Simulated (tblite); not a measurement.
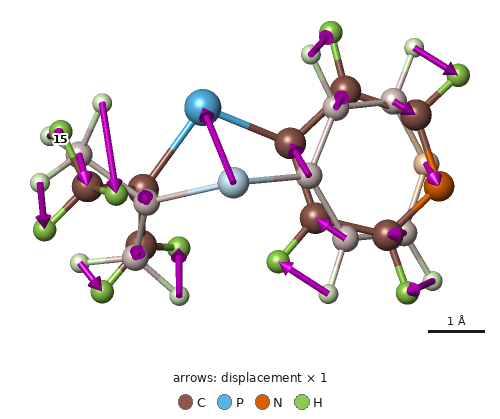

A relaxation of C8H9NP (charge −1). The starting structure is drawn faded, the final one solid; purple arrows show the displacements, at their true length. The two geometries are superimposed by the best rigid fit.

A ball-and-stick model, seen at a tilt.

Computed with GFN2-xTB geometry optimisation, gas phase (tblite 0.8.0). 

What happened in the run?

Answer. The largest move after the best rigid fit is that of the P atom, 1.92 Å. Largest moves by element: P 1.92 Å, H 1.88 Å, C 0.88 Å, N 0.70 Å. Near-neighbour distances that change, for instance: C–P 1.777 → 1.817 Å, C–H 1.128 → 1.091 Å, C–P 1.795 → 1.763 Å, C–C 1.385 → 1.416 Å. Bond angles that change, for instance: C–P–C 112.1° → 104.2°, C–N–C 121.8° → 115.1°, C–C–P 119.7° → 113.8°. Among other motions, torsion angles change about C–P by about 90°, C–C by about 85°, C–P by about 65°. Over 174 geometry steps the energy falls by 1.111 eV. The run took 1.6 s on 1 thread of Arm Neoverse V1 (shared host).
